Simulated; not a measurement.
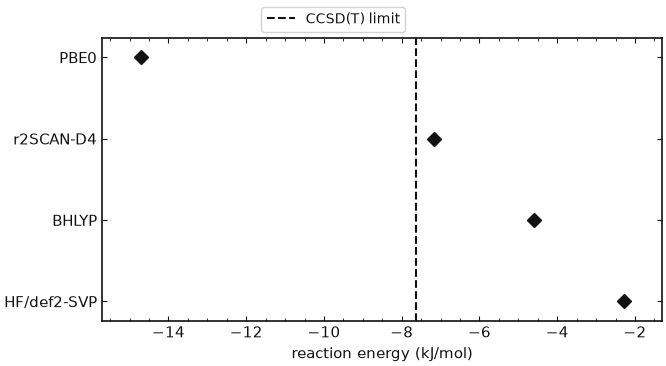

Electronic reaction energy of Al₂SiH₆O ([AlH2][O][SiH2][AlH2]) + HBr (Br) → AlH₂Br ([AlH2][Br]) + AlSiH₅O (O[SiH2][AlH2]) (SMILES in brackets) at several levels (functionals in def2-TZVPP unless a basis is named), isolated molecules at PBE0-D4 triple-zeta geometries, minima by their frequencies, no zero-point or thermal terms. The line is frozen-core CCSD(T) at the basis limit (MP2 extrapolated from triple and quadruple zeta, plus CCSD(T) less MP2 in a smaller set). No dispersion term is added to PBE0 and BHLYP. The distance of HF/def2-SVP to the limit includes basis error. The limit lies 4.6 kJ/mol from CCSD(T)/def2-TZVPP, so the line itself is uncertain by a part of that.

What range do the values span, the line included?

From −14.7 kJ/mol (PBE0) to −2.3 kJ/mol (HF/def2-SVP).

Give the values.

| level | kJ/mol | less CCSD(T) limit |
| --- | --- | --- |
| PBE0 | −14.7 | −7.1 |
| r2SCAN-D4 | −7.2 | 0.4 |
| BHLYP | −4.6 | 3.0 |
| HF/def2-SVP | −2.3 | 5.3 |
| CCSD(T) limit | −7.6 | 0.0 |

Known limits of this run: no scalar relativity up to krypton; outer-core shells are correlated without core-valence functions, which makes the correlated values less sure; one conformer of each flexible molecule.
